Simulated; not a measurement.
Run report: MgSe, Wannier-function calculation

MgSe (Fm-3m, 2 atoms in the cell), computed with DFT, PBE, plane waves, PAW, no spin polarisation.

The structure was built on a prototype by a generator. The geometry comes from this level: r2SCAN.

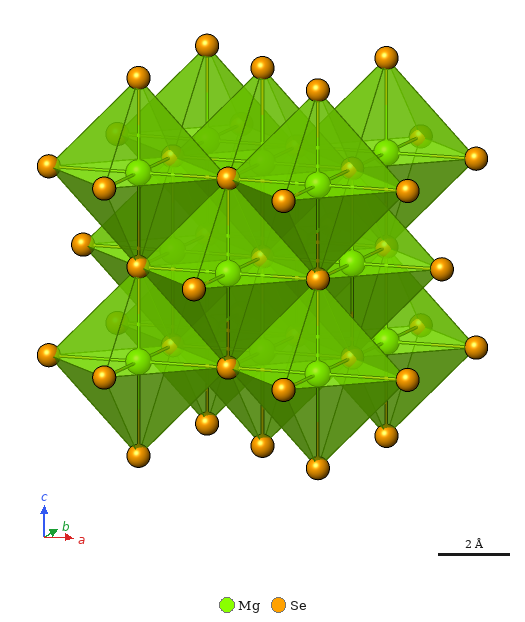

**Figure 1.** The input geometry (polyhedral view of the cell 4 times as large as that of the calculation, set on its symmetry axes, seen slightly off an axis; polyhedra are completed across the faces of the cell).

Input file
```yaml
crystal:
  lattice:
    - [0.0, 2.7362693762, 2.7362693762]
    - [2.7362693762, 0.0, 2.7362693762]
    - [2.7362693762, 2.7362693762, 0.0]
  atoms:
    - { symbol: Mg, position: [0.0, 0.0, 0.0] }
    - { symbol: Se, position: [0.5, 0.5, 0.5] }
kpoints:
  mp_grid: { grid: [6, 6, 6] }
  band_path:
    path:
      - [[0.0, 0.0, 0.0], [0.5, -4.655400595099e-35, 0.5], [0.625, 0.25, 0.625]]
      - [[0.375, 0.375, 0.75], [0.0, 0.0, 0.0], [0.5, 0.5, 0.5], [0.5, 0.25, 0.75], [0.5, -4.655400595099e-35, 0.5]]
    npoints: 10
hamiltonian:
  xc: pbe
scf:
  occupations: { method: fixed }
  n_extra_bands: 6
output:
  forces: false
  stress: false
  eigenvalues: true
  wannier:
    kmesh: [7, 7, 7]
    projections: [{ species: Mg, l: s, shell: 3 }, { species: Se, l: p, shell: 4 }]
    minimise: true
    write_hr: true
    conv_tol: 1.0e-08
    max_iter: 1000
    disentanglement: { window: [-2.38, 21.42], frozen_window: [0.62, 10.22] }
  write_density: true
  write_potential: true
  elf: true
  volumetric_format: npy
```

File wannier.win
```
! dft wannier90 interface
! projections by site (counted from 0) and shell: 0 3S, 1 4P
! states of the run's bands (counted from 1): 1-23
num_bands = 23
num_wann  = 4
num_iter  = 2000
conv_tol = 1e-8
conv_window = 5
dis_win_min = -2.38
dis_win_max = 21.42
dis_froz_min = 0.62
dis_froz_max = 10.22
dis_num_iter = 10000
guiding_centres = true
write_hr = true

begin unit_cell_cart
Ang
                      0.0             2.7362693762             2.7362693762
             2.7362693762                      0.0             2.7362693762
             2.7362693762             2.7362693762                      0.0
end unit_cell_cart

begin atoms_frac
Mg                       0.0                      0.0                      0.0
Se                       0.5                      0.5                      0.5
end atoms_frac

mp_grid = 7 7 7
```

Launched with:
```bash
dft run input.yaml --threads 4 --pin off --max-ram 3686MiB --backend cpu --events-out ev --progress --plain --runs-dir out
```

Log
```
scf.n_extra_bands = 6 over 13 filled bands (N_el = 26.0): the run solves 19 bands
Engine: dft, aarch64-unknown-linux-gnu
Pseudopotentials: kind: paw
Pseudopotential: Mg, paw, valence charge 10, recommended cutoff 420 eV (normal), Mg.paw
Pseudopotential: Se, paw, valence charge 16, recommended cutoff 420 eV (normal), Se.paw
Functional definition: PBE
  parameter kappa = 0.804
  parameter beta = 0.06672455060314922
  exchange = pbe_x(kappa = kappa, mu = beta*pi^2/3)
  correlation = pbe_c(beta = beta)
Crystal: 2 atoms, lattice volume = 40.974 Å³
Basis set: ecut = 420 eV, 821 PW (Γ)
Bands: 19, of which v1, the nominal top of the filled ones, is band 13 counted from 1 (12 counted from 0)
Symmetry: 48 space group operations
Space group: Fm-3m (ITA 225), of the structure as read, at distance tolerance 3.4e-5 Å
k-points: 16 of 216
Non-local potential: Mg, projectors of the file, l = 0: 3, l = 1: 2, l = 2: 1
Non-local potential: Se, projectors of the file, l = 0: 2, l = 1: 2, l = 2: 3, l = 3: 1
PAW form: soft (Blöchl's): semilocal exchange-correlation on the pseudo side does not see the compensation charge
PAW one-centre angular grid: Mg, 110 points (default); XC on 64 Gauss nodes
PAW one-centre angular grid: Se, 590 points (default); XC on 64 Gauss nodes
Initial density: superposition of atomic densities (neutral atoms: chi_scale 0, normalization atom), corrected by the library's trained network
Initial wavefunctions: pseudopotential atomic-orbital guess
Functional: x = pbe(κ = 0.804, μ = 0.2195149727645171), c = pbe(β = 0.06672455060314922)
SCF iter   1: F=—  HF=-7395.356221 eV  |F-HF|=—  |Δ(HF+E_count)|=         —  Δρ=5.93e-4  dr2=1.45e-4  ethr=1.77e-3  ⟨swp⟩=4.8  Hψ=1256  notcnv=0  defer=53
preconditioner: auto → none  [insulator: Δε(μ)=1.786 eV  Ē_g=12.831 eV  n_scr=14 (ndim 8)  ℏωp=16.4 eV  f_vac=0.000  ε∞_Penn≈2.6]
SCF iter   2: F=—  HF=-7395.355576 eV  |F-HF|=—  |Δ(HF+E_count)|=   6.46e-4  Δρ=4.99e-4  dr2=1.60e-4  ethr=5.58e-7  ⟨swp⟩=2.9  Hψ=701  notcnv=0  defer=60
SCF iter   3: F=—  HF=-7395.355542 eV  |F-HF|=—  |Δ(HF+E_count)|=   3.38e-5  Δρ=1.67e-4  dr2=6.65e-6  ethr=5.58e-7  ⟨swp⟩=2.0  Hψ=377  notcnv=0  defer=60
SCF iter   4: F=—  HF=-7395.355552 eV  |F-HF|=—  |Δ(HF+E_count)|=   1.04e-5  Δρ=1.05e-4  dr2=5.23e-6  ethr=2.56e-8  ⟨swp⟩=2.5  Hψ=465  notcnv=0  defer=24
SCF iter   5: F=—  HF=-7395.355551 eV  |F-HF|=—  |Δ(HF+E_count)|=   1.46e-6  Δρ=2.72e-5  dr2=3.03e-7  ethr=2.01e-8  ⟨swp⟩=2.0  Hψ=329  notcnv=0  defer=24
SCF iter   6: F=-7395.355551 eV  HF=-7395.355551 eV  |F-HF|=3.78e-8  |Δ(HF+E_count)|=   4.57e-8  Δρ=8.20e-6  dr2=4.01e-8  ethr=3.85e-10  ⟨swp⟩=6.9  Hψ=1121  notcnv=0
SCF 1 converged in 6 iterations: F = -7395.355551 eV  dr2 = 4.01e-8
  greatest PAW one-centre occupation: 1.000 electrons in one spin orbital (limit 2), on the Mg atom at site 0 (counted from 0), in its partial waves of l = 0
NSCF: frozen V_eff on 62 k-points
NSCF: frozen V_eff on 23 k-points
the Wannier pass solved 23 of the 343 points of its mesh, and has the states at the others by symmetry: states obtained by the crystal's operations at points that were solved too leave a residual of 2.01e-13 eV (read by the count's bands and the next), within 4.17e-6 eV
NSCF: frozen V_eff on 23 k-points
the Wannier pass solved 23 of the 343 points of its mesh, and has the states at the others by symmetry: states obtained by the crystal's operations at points that were solved too leave a residual of 2.99e-13 eV (read by the count's bands and the next), within 4.17e-6 eV
NSCF: frozen V_eff on 23 k-points
the Wannier pass solved 23 of the 343 points of its mesh, and has the states at the others by symmetry: states obtained by the crystal's operations at points that were solved too leave a residual of 3.80e-13 eV (read by the count's bands and the next), within 4.17e-6 eV
SCF converged after 6 iterations
Free energy (F): -7395.355551 eV
Harris-Foulkes:  -7395.355551 eV  (|F-HF|=3.78e-8)
Internal energy: -7395.355551 eV  (E = F + TS)
E sigma→0 (E₀):  -7395.355551 eV
Fermi energy:    7.616174 eV
--- Per-component energies (eV) ---
  E_band       = -704.225114
  E_kinetic    = 196.825853
  E_local      = -3839.453951  (includes V_loc(G=0)·N_el)
  E_nonlocal   = -501.503273
  E_hartree    = 1693.148663
  E_xc         = -134.721511
  E_vxc        = -137.643098  (∫ρ·V_xc dr)
  E_paw        = -2203.490677  (= ΣΔE_a)
  E_vpaw       = 191.261508  (= ΣTr[D̂ρ^β])
  E_aug_tail   = -0.000601  (compensation charges beyond the density's cutoff)
  E_ewald      = -2606.160055
  E_smearing   = -0.000000  (= −TS)
  E_closure    = -0.000000  (closes the sum)
  Σ components = -7395.355551   (vs F -7395.355551, Δ=0.00e0)
--- Band table (eV; the first three rows and the last of 16) ---
  k-point 0: bands = ["-67.7527", "-38.5686", "-38.5686", "-38.5626", "-38.5626", "-38.5626", "-34.5053", "-34.5053", "-34.5053", "-5.2641", "7.6162", "7.6162", "7.6162", "10.1433", "15.0421", "15.0421", "15.0421", "17.5847", "17.5847"]
  k-point 1: bands = ["-67.7527", "-38.5687", "-38.5687", "-38.5626", "-38.5625", "-38.5625", "-34.5061", "-34.5053", "-34.5053", "-5.0365", "5.8055", "7.4519", "7.4519", "11.4522", "14.7408", "15.2092", "15.2092", "16.5075", "16.5075"]
  k-point 2: bands = ["-67.7526", "-38.5688", "-38.5688", "-38.5625", "-38.5623", "-38.5623", "-34.5077", "-34.5053", "-34.5053", "-4.4986", "3.6505", "7.1698", "7.1698", "11.6140", "14.1658", "14.1658", "16.1125", "17.5218", "18.3909"]
  k-point 15: bands = ["-67.7526", "-38.5687", "-38.5685", "-38.5626", "-38.5622", "-38.5619", "-34.5078", "-34.5069", "-34.5064", "-3.8331", "3.8518", "4.9864", "5.2585", "11.1818", "13.4306", "15.7765", "17.0616", "20.1207", "21.4142"]
Wannier search: line search 1 of at most 1000: gauge-dependent spread (as the search counts it) 0.1905101 Å², largest recent change 4.2e-2 Å² and fall left 1.7e-5 Å² against conv_tol 1.0e-8 Å², 0 stops escaped
```

File rho_z.tsv
```
# z_ang	rho[e/angstrom^3]
# format = dft-planar-average/11
# lattice	0.000000000	2.736269376	2.736269376
# lattice	2.736269376	0.000000000	2.736269376
# lattice	2.736269376	2.736269376	0.000000000
# sites	2
# site	12	0.000000000	0.000000000	0.000000000
# site	34	2.736269376	2.736269376	2.736269376
0.000000	1.059470e0
0.143321	9.629396e-1
0.286642	7.266543e-1
0.429963	4.685618e-1
0.573284	2.874048e-1
0.716605	2.098837e-1
0.859927	2.043638e-1
1.003248	2.349674e-1
1.146569	2.949405e-1
1.289890	4.038455e-1
1.433211	5.960811e-1
1.576532	8.943520e-1
1.719853	1.248544e0
1.863174	1.504170e0
2.006495	1.504170e0
2.149816	1.248544e0
2.293137	8.943520e-1
2.436458	5.960811e-1
2.579780	4.038455e-1
2.723101	2.949405e-1
2.866422	2.349674e-1
3.009743	2.043638e-1
3.153064	2.098837e-1
3.296385	2.874048e-1
3.439706	4.685618e-1
3.583027	7.266543e-1
3.726348	9.629396e-1
```

File v_z.tsv
```
# z_ang	v_es[eV]	v_tot[eV]
# format = dft-planar-average/11
# xc	pbe
# density_cutoff_ev	1680
# datasets	Mg=:simpson_from_first_knot:soft	Se=:simpson_from_first_knot:soft
# lattice	0.000000000	2.736269376	2.736269376
# lattice	2.736269376	0.000000000	2.736269376
# lattice	2.736269376	2.736269376	0.000000000
# sites	2
# site	12	0.000000000	0.000000000	0.000000000
# site	34	2.736269376	2.736269376	2.736269376
0.000000	1.364613e0	-7.030933e0
0.143321	1.681745e0	-6.728725e0
0.286642	2.558531e0	-5.889733e0
0.429963	3.777165e0	-4.731532e0
0.573284	5.023169e0	-3.559836e0
0.716605	5.921509e0	-2.758385e0
0.859927	6.195179e0	-2.659619e0
1.003248	5.979462e0	-3.135792e0
1.146569	5.676089e0	-3.768350e0
1.289890	5.537557e0	-4.297417e0
1.433211	5.549949e0	-4.669361e0
1.576532	5.614457e0	-4.927090e0
1.719853	5.675976e0	-5.108475e0
1.863174	5.711589e0	-5.201066e0
2.006495	5.711589e0	-5.201066e0
2.149816	5.675976e0	-5.108475e0
2.293137	5.614457e0	-4.927090e0
2.436458	5.549949e0	-4.669361e0
2.579780	5.537557e0	-4.297417e0
2.723101	5.676089e0	-3.768350e0
2.866422	5.979462e0	-3.135792e0
3.009743	6.195179e0	-2.659619e0
3.153064	5.921509e0	-2.758385e0
3.296385	5.023169e0	-3.559836e0
3.439706	3.777165e0	-4.731532e0
3.583027	2.558531e0	-5.889733e0
3.726348	1.681745e0	-6.728725e0
```

File wannier.spreads.toml
```
omega_i_ang2 = 9.62568264350503
omega_d_ang2 = 0.00000000020384905514451195
omega_od_ang2 = 0.18987596965666342
omega_total_ang2 = 9.815558613365543
least_projectability = 0.34602427341615655
b_vectors_match_mmn = true
n_iter = 31
converged = true
rejected_fitted_steps = 1
dis_converged = true
dis_n_iter = 122
dis_n_moved = 0
dis_level_miss = 0.006104113070531731

[[wannier]]
r = [2.736269376200001, 2.7362693762000103, 2.7362693761999997]
spread = 2.237644925722453

[[wannier]]
r = [2.7362693762000028, 2.7362693762000023, 2.736269376199992]
spread = 2.237646135476986

[[wannier]]
r = [2.7362693761999974, 2.736269376199993, 2.736269376200006]
spread = 2.23764747665496

[[wannier]]
r = [-0.0000000000000033566336541687244, 0.0000000000000012141709821030243, 0.0000000000000048978004399530824]
spread = 3.1026200755112168

[[curvature_check]]
after_line_search = 8
omega_tilde_before_ang2 = 0.19046795373437891
krylov_steps = 11
lowest_ritz_value_ang2 = -0.001317639446839849
residual_ang2 = 1.2250926831867607e-12
settled = true
first_negative_step = 4
curvature_along_ang2 = -0.0013176394468398488
angle_rad = 0.9656613552224422
omega_tilde_after_ang2 = 0.19000563438897086
outcome = "escaped"

[[curvature_check]]
after_line_search = 31
omega_tilde_before_ang2 = 0.18987596986051247
krylov_steps = 21
lowest_ritz_value_ang2 = 0.0003069371502808816
residual_ang2 = 2.180639520137935e-12
settled = true
outcome = "no-negative-curvature"
```

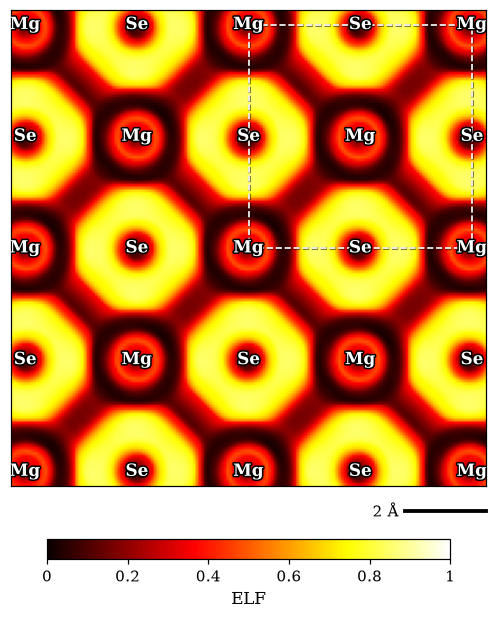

**Figure 2.** ELF on the (001) plane of the conventional cell. Atoms in the plane: Mg and Se. Mg–Se (2.74 Å): the ELF is about 0.75 at the midpoint, which marks a largely ionic contact. In a PAW calculation such maps are meaningful between the atoms, not at the nuclei.

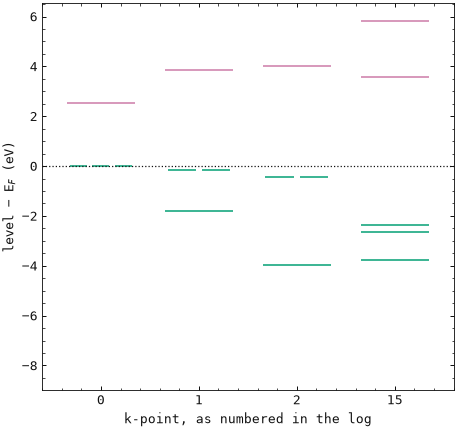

**Figure 3.** Kohn–Sham levels near the Fermi level (dotted) at the few k-points that the log prints; levels within 0.02 eV of each other stand side by side. Among these points the highest filled and lowest empty levels are 2.53 eV apart; the gap on the full mesh, 1.80 eV, has an edge at a point that isn't printed.

Key numbers

```json
{"quantity": "outcome", "value": "converged"}
{"quantity": "space group (tolerance 0.01 Å)", "value": "Fm-3m (225)"}
{"quantity": "electrons treated", "value": "26"}
{"quantity": "free energy", "value": "−7395.3556 eV"}
{"quantity": "total spread of the Wannier functions", "value": "9.816 Å²"}
{"quantity": "Fermi energy", "value": "7.616 eV"}
{"quantity": "gap on the k-point mesh", "value": "1.80 eV"}
{"quantity": "hardware", "value": "4 threads of Arm Neoverse V2, 24 GiB of memory available, shared host"}
{"quantity": "wall time", "value": "3 s (CPU time 8.9 s)"}
{"quantity": "peak memory", "value": "0.48 GiB"}
```

Settings chosen away from the usual ones: mesh.
